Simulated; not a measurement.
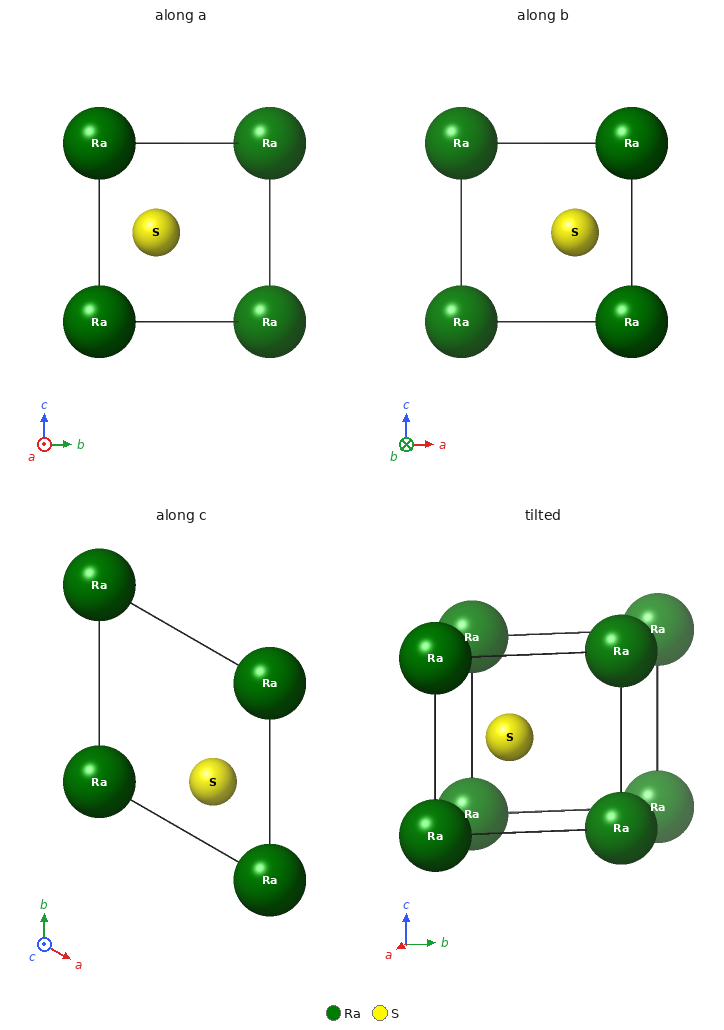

The figure gives a spheres-only picture of the atoms, viewed along the a axis, along the b axis, along the c axis and slightly off an axis. The frame is the conventional unit cell; atoms at its boundary are shown with their periodic copies.

Lattice parameters: a = 4.659 Å, b = 4.659 Å, c = 4.224 Å, α = 90.00°, β = 90.00°, γ = 120.00°.

Q: From the views, write a table of Wyckoff sites.

A: Space group P-6m2 (No. 187).
```
atom  site       x       y       z
  Ra    1a  0.0000  0.0000  0.0000
   S    1f  0.6667  0.3333  0.5000
```

The structure comes from a structure type filled with these elements by a generator (whether the compound takes this form wasn't checked). It was relaxed with the program, DFT PBE, scalar-relativistic, plane waves, PAW under a constraint or pressure on the cell, so some stress remains.

Time and hardware: the PBE fixed-volume relaxation behind this (2 atoms in its input) needed 21 s (wall time) on 2 threads (processor not recorded). The program was a development build.
